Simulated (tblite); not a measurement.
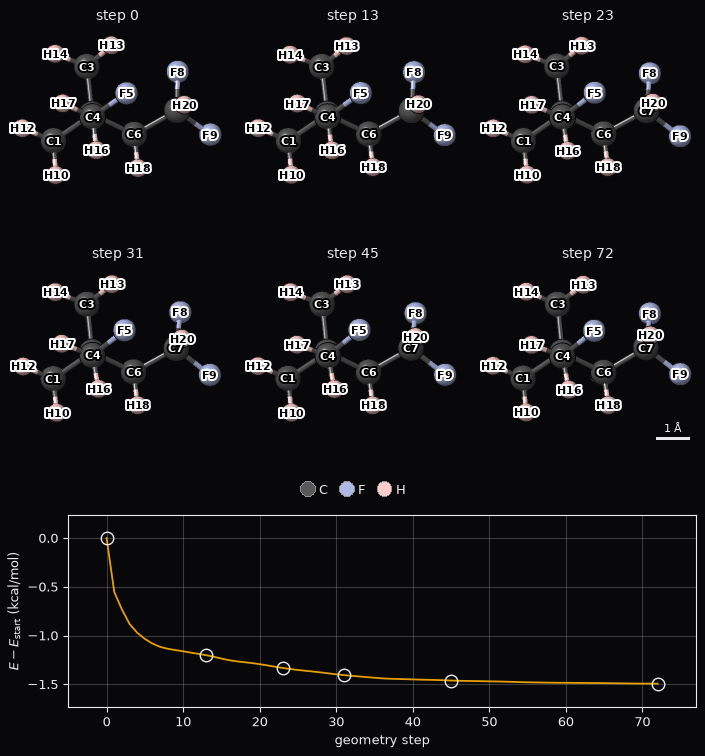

Frames of a relaxation of C6H11F3, marked on the history of the run. The picture is a ball-and-stick view, seen at a tilt.

All numbers below come from tblite, GFN2-xTB geometry optimisation, gas phase. 

Describe the path.

The largest moves after the best rigid fit, 0.27 Å, are those of F and H atoms. By element the largest moves are H 0.27 Å, F 0.27 Å, C 0.06 Å. Near-neighbour distances that change, for instance: C–H 1.107 → 1.087 Å, C–C 1.550 → 1.540 Å, C–F 1.365 → 1.375 Å, C–C 1.527 → 1.523 Å. Among the angles between lasting bonds that change: H–C–H 107.4° → 109.7°, H–C–H 106.3° → 108.6°. The energy falls by 1.49 kcal/mol in 72 geometry steps. From step 0 to 13: an F atom moves most (0.06 Å), energy −1.20 kcal/mol. From step 13 to 23: an F atom moves most (0.08 Å), energy −0.13 kcal/mol. From step 23 to 31: an H atom moves most (0.07 Å), energy −0.07 kcal/mol. From step 31 to 45: an H atom moves most (0.07 Å), energy −0.06 kcal/mol. From step 45 to 72: F and H atoms move most (0.06 Å), energy −0.03 kcal/mol.

```
step  E − E(0), kcal/mol
   0                0.00
   1               -0.55
   2               -0.73
   3               -0.88
   4               -0.97
   5               -1.03
   6               -1.08
   7               -1.12
   8               -1.14
   9               -1.15
  10               -1.16
  13               -1.20
  17               -1.26
  20               -1.29
  23               -1.33
  26               -1.36
  30               -1.40
  33               -1.42
  36               -1.44
  39               -1.45
  43               -1.46
  46               -1.46
  49               -1.47
  52               -1.47
  56               -1.48
  59               -1.48
  62               -1.49
  65               -1.49
  69               -1.49
  72               -1.49
```

The GFN2-xTB geometry optimisation behind this (20 atoms in its input) took 0.79 s (wall time) on one thread of Arm Neoverse N1, with a peak memory of 0.18 GiB. The host was shared with other jobs.
